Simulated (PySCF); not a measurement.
## Run report: C4H10GeS, excited-state calculation

C4H10GeS, computed with TDDFT PBE0/def2-SVPD, vertical, gas phase, core orbitals frozen in the response (PySCF 2.14.0).

The geometry comes from this level: GFN2-xTB.

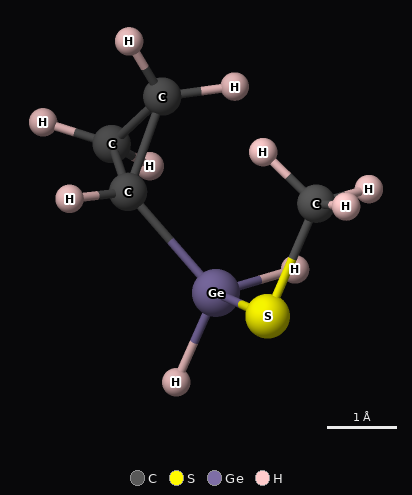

*The structure as given in the input (ball-and-stick view, seen at an oblique angle). Sticks mark near contacts.*

Bond lengths as drawn: C–C 1.49 to 1.50 Å, C–Ge 1.97 Å, C–H 1.08 to 1.09 Å, C–S 1.83 Å, Ge–H 1.51 to 1.52 Å and Ge–S 2.21 Å.

## Summary

- outcome: converged
- total energy: −2632.547499 hartree
- HOMO: −6.63 eV
- LUMO: 0.19 eV
- dipole moment: 2.17 D
- mean polarisability: 97.81 a.u.
- lowest singlet excitation: 5.39 eV
- hardware: 1 CPU thread, shared host
- wall time: 51 s
- peak memory: 0.87 GiB

## Remarks

Spin–orbit coupling is left out, which matters for the heavy atoms.

## The input
```
{"job": {"kind": "uv", "xc": "PBE0", "basis": "def2-SVPD", "nstates": 6, "ntriplets": 2}, "charge": 0, "multiplicity": 1}
C      1.684905    -1.734857    -0.809275
S      1.668622    -0.250252    -1.874933
Ge     0.723038     1.170056    -0.466707
C     -1.051125     0.564515     0.127388
C     -1.159813    -0.322670     1.334538
C     -1.623504     1.091140     1.410766
H      2.157090    -2.520394    -1.388851
H      0.669173    -2.022013    -0.554133
H      2.265748    -1.537861     0.087322
H      0.684697     2.502134    -1.169917
H      1.598871     1.315040     0.765560
H     -1.761900     0.373662    -0.668511
H     -1.897003    -1.112362     1.329897
H     -0.251006    -0.580241     1.862852
H     -2.684853     1.286036     1.451564
H     -1.030539     1.787011     1.987219
```

The first line tells a small driver script what to run in PySCF; the rest is the geometry in Å.

Run as:
```bash
OMP_NUM_THREADS=1 python <driver script> task.json out
```

## Log
```
coarse grid: 59176 points
cycle   1  E = -2632.5008247857  dE = -7.948e-02  |g| = 4.934e-01  |ddm| = 5.370e+00
cycle   2  E = -2632.4840694096  dE =  1.676e-02  |g| = 5.889e-01  |ddm| = 1.414e+00
cycle   3  E = -2632.5470974069  dE = -6.303e-02  |g| = 3.704e-02  |ddm| = 8.164e-01
cycle   4  E = -2632.5474321058  dE = -3.347e-04  |g| = 1.652e-02  |ddm| = 1.091e-01
cycle   5  E = -2632.5475086290  dE = -7.652e-05  |g| = 5.455e-03  |ddm| = 3.633e-02
cycle   6  E = -2632.5475161670  dE = -7.538e-06  |g| = 1.154e-03  |ddm| = 9.497e-03
final grid: 123336 points
cycle   7  E = -2632.5474982592  dE = -7.624e-09  |g| = 1.465e-03  |ddm| = 1.412e-02
cycle   8  E = -2632.5474978065  dE =  4.528e-07  |g| = 2.007e-03  |ddm| = 5.648e-03
cycle   9  E = -2632.5474988496  dE = -1.043e-06  |g| = 1.220e-04  |ddm| = 3.172e-03
cycle  10  E = -2632.5474988536  dE = -4.060e-09  |g| = 2.392e-05  |ddm| = 2.357e-04
cycle  11  E = -2632.5474988538  dE = -1.382e-10  |g| = 6.815e-06  |ddm| = 4.907e-05
```

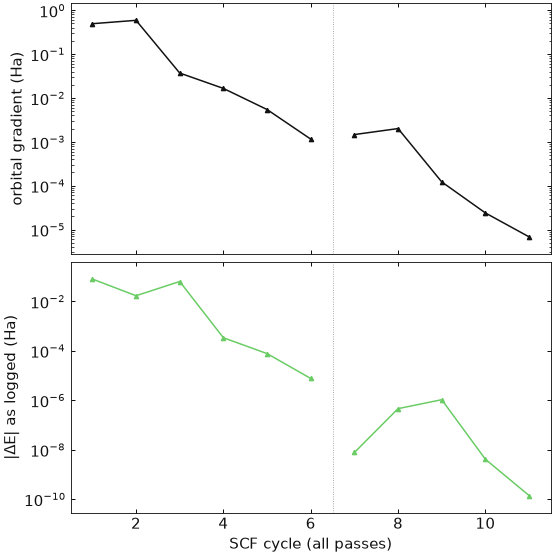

*Convergence of the self-consistent field: orbital gradient and size of the energy change against the SCF cycle. The dotted line marks the change from a coarse to the final integration grid.*

The first 6 cycles use a coarse grid, the final grid takes over at cycle 7, and the field converges after 11 cycles in all.

```
converged SCF energy = -2632.5474988538

Static polarisability (au): isotropic 97.813, principal 80.956 97.736 114.749

Singlet excitations
state   eV       nm        f      main configurations
  1   5.3927    229.9   0.01011   H->L 0.94
  2   5.9199    209.4   0.01277   H->L+1 0.57, H->L+2 0.37
  3   6.2374    198.8   0.00599   H->L+2 0.60, H->L+1 0.37
  4   6.6494    186.5   0.00460   H->L+3 0.74, H->L+4 0.13
  5   6.9147    179.3   0.01985   H->L+4 0.54, H->L+3 0.19, H->L+5 0.16
  6   6.9448    178.5   0.00558   H->L+6 0.58, H->L+7 0.17, H->L+5 0.12

Triplet excitations (Tamm-Dancoff, eV): 5.0025 5.4059
```

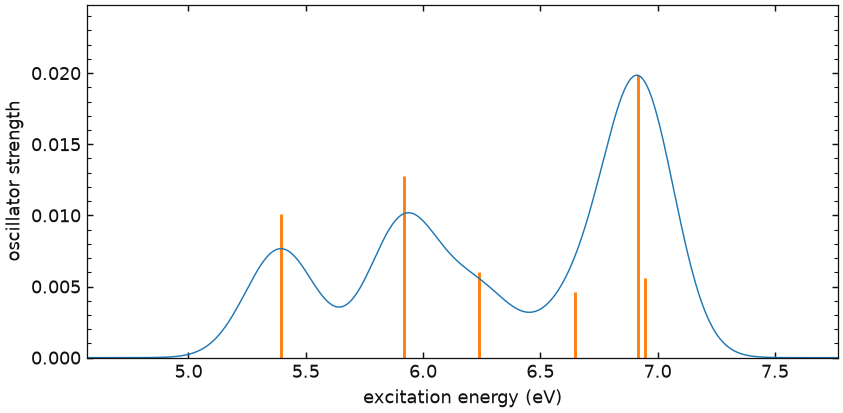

*Computed excitations as sticks (degenerate states added up, dark ones marked on the axis), with a Gaussian envelope of 0.35 eV full width at half maximum, scaled to the tallest.*

Of the 6 states the lowest lies at 5.39 eV (f = 0.010); the strongest line is at 6.91 eV, or 179 nm (f = 0.020).

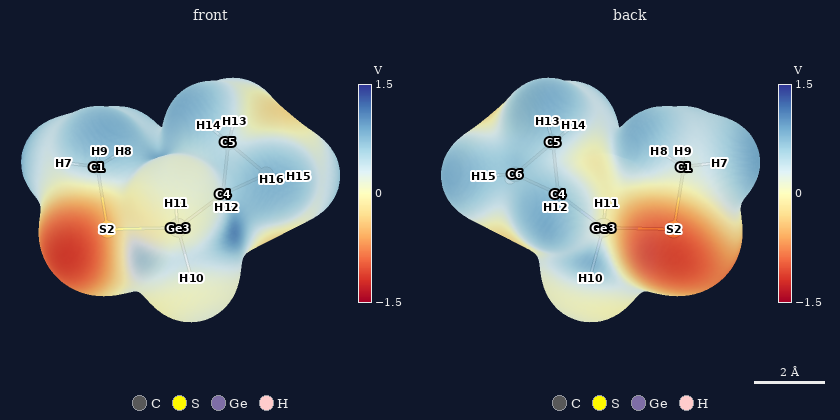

*The molecular electrostatic potential painted on the density surface at 0.002 e/bohr³, seen at a tilt and from behind; the colour scale runs from red (negative) to blue (positive).*

A positive charge is drawn to the negative regions and a negative charge to the positive ones.

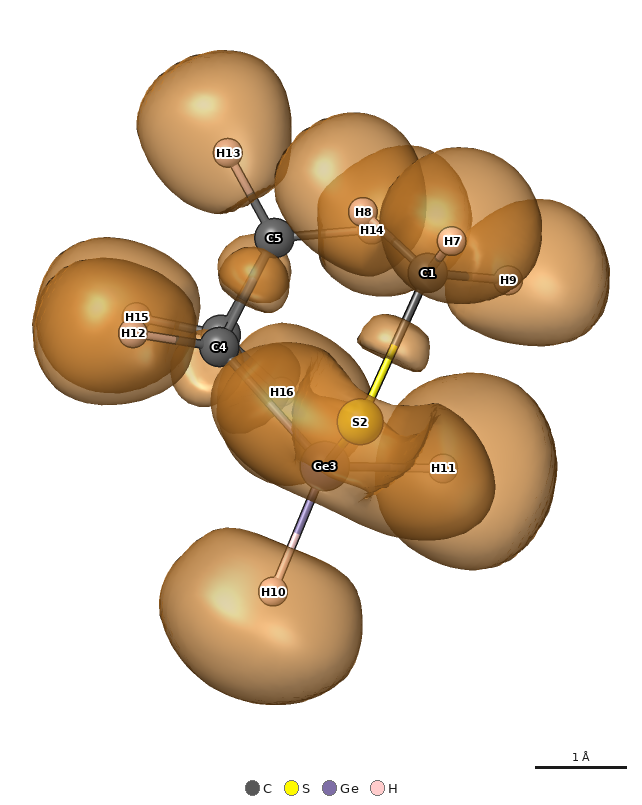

*Isosurface of the ELF at 0.8 (orange), seen at an oblique angle. Core shells and regions of very low density are left out.*

Values along the shortest contacts: C–C (1.49 Å): the ELF peaks at about 0.90 between the atoms (a covalent bond).

Hardware: one thread of Arm Neoverse V1. The machine was shared with other jobs.
